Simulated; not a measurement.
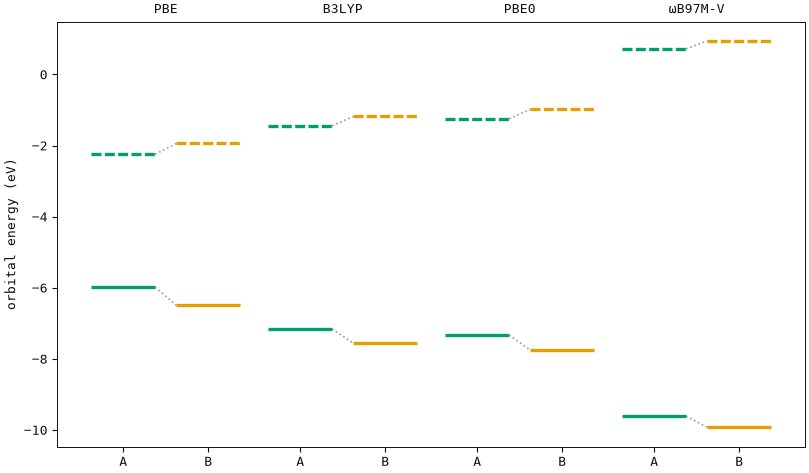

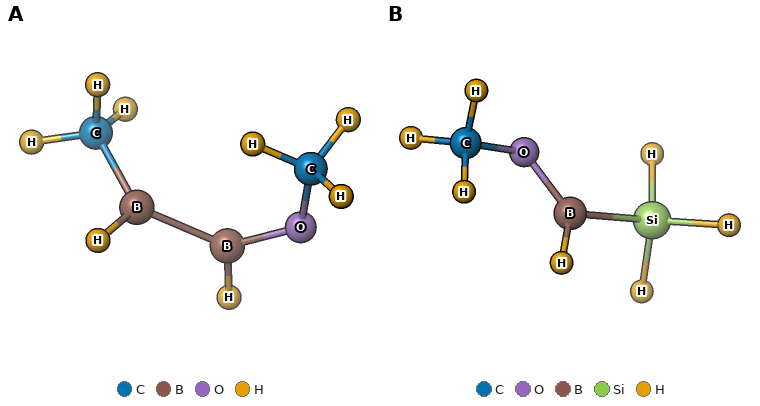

One change: A, C₂H₈B₂O (SMILES CBBOC), becomes B, CH₇BOSi (SMILES COB[SiH3]). CH₄B (bound through B) on B is replaced by SiH₃. HOMO (solid) and LUMO (dashed) computed in def2-TZVPP at PBE0-D4/def2-TZVP geometries, both minima by their frequencies, gas phase. Empty levels above zero depend strongly on the basis.

> What does the change do to HOMO and LUMO?

PBE: the HOMO falls by 0.51 eV, the LUMO rises by 0.31 eV, and the separation goes from 3.74 to 4.56 eV. B3LYP: the HOMO falls by 0.40 eV, the LUMO rises by 0.26 eV, and the separation goes from 5.72 to 6.38 eV. PBE0: the HOMO falls by 0.42 eV, the LUMO rises by 0.26 eV, and the separation goes from 6.09 to 6.77 eV. ωB97M-V: the HOMO falls by 0.31 eV, the LUMO rises by 0.23 eV, and the separation goes from 10.33 to 10.87 eV.

> Do the functionals agree on the effect?

They agree on the direction for both levels; the HOMO shift lies between −0.51 and −0.31 eV and the LUMO shift between 0.23 and 0.31 eV, while the separations themselves differ by up to 6.6 eV between functionals.

Known limits of this run: one conformer of each flexible molecule.
